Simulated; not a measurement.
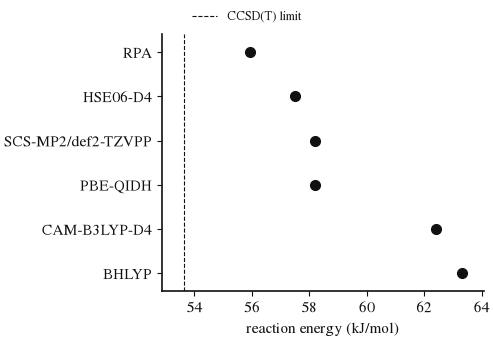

Electronic reaction energy of CH₅FO₂Ti ([CH3][Ti]([OH])([OH])[F]) + NH₃ (N) → CH₆FNOTi ([CH3][Ti]([NH2])([OH])[F]) + H₂O (O) (SMILES in brackets) at several levels (functionals in def2-TZVPP unless a basis is named), isolated molecules at PBE0-D4 triple-zeta geometries, minima by their frequencies, no zero-point or thermal terms. The line is frozen-core CCSD(T) at the basis limit (MP2 extrapolated from triple and quadruple zeta, plus CCSD(T) less MP2 in a smaller set). RPA and PBE-QIDH hold a correlation term that converges slowly with the basis, so part of the distance to the limit is basis error. No dispersion term is added to PBE-QIDH and BHLYP. The distance of SCS-MP2/def2-TZVPP to the limit includes basis error.

**What range do the values span, the line included?**

From 53.6 kJ/mol (CCSD(T) limit) to 63.3 kJ/mol (BHLYP).

**Give the values.**

| level | kJ/mol | less CCSD(T) limit |
| --- | --- | --- |
| RPA | 55.9 | 2.3 |
| HSE06-D4 | 57.5 | 3.9 |
| SCS-MP2/def2-TZVPP | 58.2 | 4.6 |
| PBE-QIDH | 58.2 | 4.6 |
| CAM-B3LYP-D4 | 62.4 | 8.8 |
| BHLYP | 63.3 | 9.7 |
| CCSD(T) limit | 53.6 | 0.0 |

Known limits of this run: no scalar relativity up to krypton; outer-core shells are correlated without core-valence functions, which makes the correlated values less sure.
